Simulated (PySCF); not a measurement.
**C₆H₇ClO₂S₂: density, localisation and related maps**

```xyz
18

C    -2.5152   -0.2477    0.1237
C    -1.2264    0.4523   -0.1459
C    -1.1138    1.7574   -0.5250
S     0.5133    2.2687   -0.7512
C     1.0477    0.6928   -0.3423
S     2.7680    0.4214   -0.2852
O     3.1137   -0.8866   -0.7391
O     3.4500    1.5536   -0.8162
Cl    3.1017    0.4247    1.7261
C     0.0467   -0.1790   -0.0296
C     0.2702   -1.5874    0.3872
H    -2.6478   -1.0761   -0.5706
H    -3.3507    0.4373    0.0143
H    -2.5188   -0.6522    1.1341
H    -1.9128    2.4539   -0.6874
H     1.2822   -1.8964    0.1436
H     0.1222   -1.6845    1.4631
H    -0.4389   -2.2458   -0.1112
```

Geometry: GFN2-xTB.

Computed with PBE0/pcSseg-1, SCF density, gas phase, non-relativistic in PySCF 2.14.0.

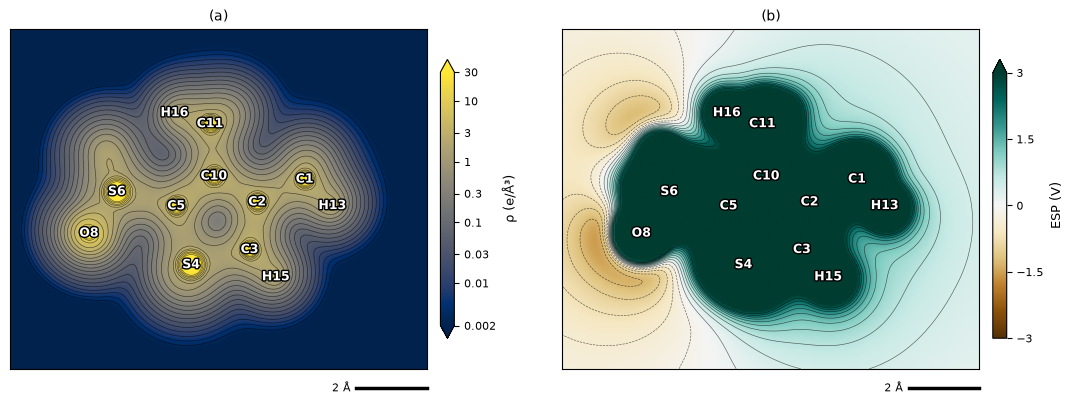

Figure 1. (a) electron density; (b) molecular electrostatic potential on the plane of atoms S4, C5 and C10.

Question: What do the fields say about this system?

Answer: The plane passes through C, S, O and H nuclei.
C–C (1.36 Å): ρ is about 2.2 e/Å³ halfway.
S–O (1.42 Å): ρ is about 2.3 e/Å³ halfway.
C–S (1.71 Å): ρ is about 1.4 e/Å³ halfway.
C–H (1.07 Å): ρ is about 2.1 e/Å³ halfway.
C–C (1.43 Å): ρ is about 2 e/Å³ halfway.
In this plane, outside the dense part of the molecule, the potential is most negative (−1.5 V) near O8.

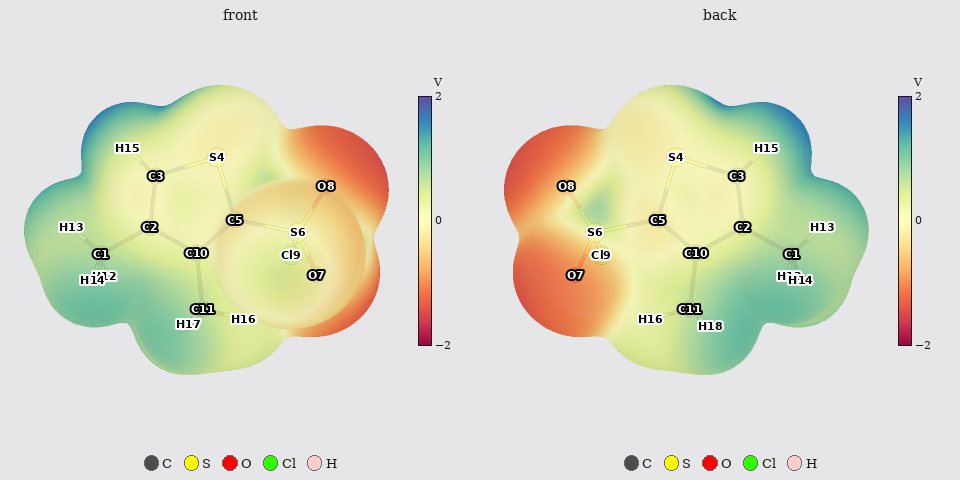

Figure 2. The molecular electrostatic potential painted on the density surface at 0.002 e/bohr³, seen from the front and from behind; red is negative and blue positive.

Question: Describe the electrostatic potential map.

Answer: The most negative region (about −1.4 V) lies over O7 and O8, the most positive (about +1.6 V) over C3, S4 and H15. Cl9 shows a σ-hole: about +0.5 V at the tip opposite its bond, against about −0.3 V on its flanks.

Cost: the PBE0/pcSseg-1 NMR shielding run behind this (18 atoms in its input) needed 90 s on one thread of Arm Neoverse V1, with a peak memory of 1.1 GiB. The host was shared with other jobs.
